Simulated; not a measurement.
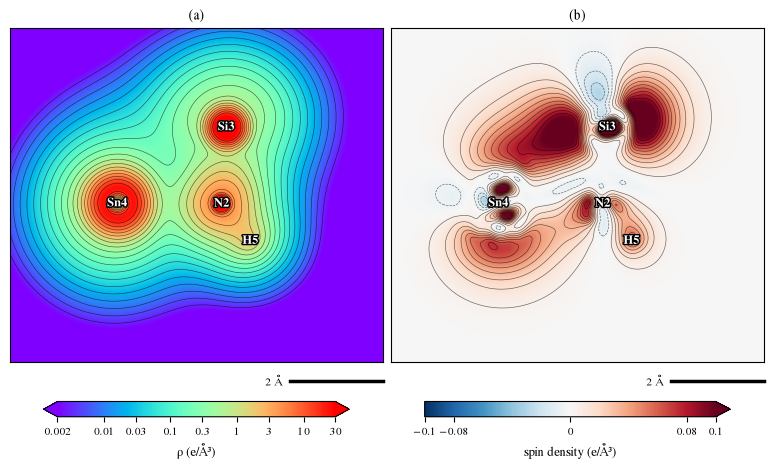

Figure. ClHNSiSn (SMILES [Cl][Sn]1=[Si][NH]1) (doublet). (a) electron density; (b) spin density on the plane of atoms N2, Sn4 and Si3.

Geometry: PBE0-D3(BJ)/def2-SVP; core potentials replace the inner electrons of Sn.

Level of theory: isolated molecule in a Gaussian basis; Kohn-Sham density functional theory, functional PBE0.

Input

```
crystal:
  periodic: [false, false, false]
  atoms:
    - {symbol: Cl, position_ang: [1.734038, -0.801808, -1.059683]}
    - {symbol: "N", position_ang: [-0.530046, -2.689987, 0.675245]}
    - {symbol: Si, position_ang: [0.479851, -3.984751, 0.861458]}
    - {symbol: Sn, position_ang: [1.043819, -1.194984, 1.227700]}
    - {symbol: H, position_ang: [-1.453563, -2.497049, 0.294301]}
basis:
  gaussian: {orbitals: def2-TZVPD}
hamiltonian: {xc: {name: PBE0}}
magnetization: {spin_polarized: true, initial_magnetization: 1}
output: {forces: true, orbitals: {seedname: orbitals}}
```

Command:

```sh
dft run input.yaml --threads 1 --pin off --max-ram 2610MiB --events-out events.jsonl --progress --plain --runs-dir runs
```

### Read the bonding off the picture.

- The section cuts through N, Si, Sn and H sites.
- Si–N (1.65 Å): ρ at the midpoint is about 1.2 e/Å³.
- Sn–N (2.24 Å): the density is about 0.49 e/Å³ at the midpoint.
- Si–Sn (2.87 Å): ρ at the midpoint is about 0.25 e/Å³.
- N–H (1.02 Å): ρ at the midpoint is about 2.8 e/Å³.
- The unpaired spin (1 electron) lies mostly on Si3 (about 0.5) and Sn4 (about 0.4), in electrons by Hirshfeld's partition.

Time and hardware: the run behind this (5 atoms in its input) took 21 s of wall time on one thread of Intel Xeon at 2.7 GHz. The host was shared, so the time is rough. The program was a development build.
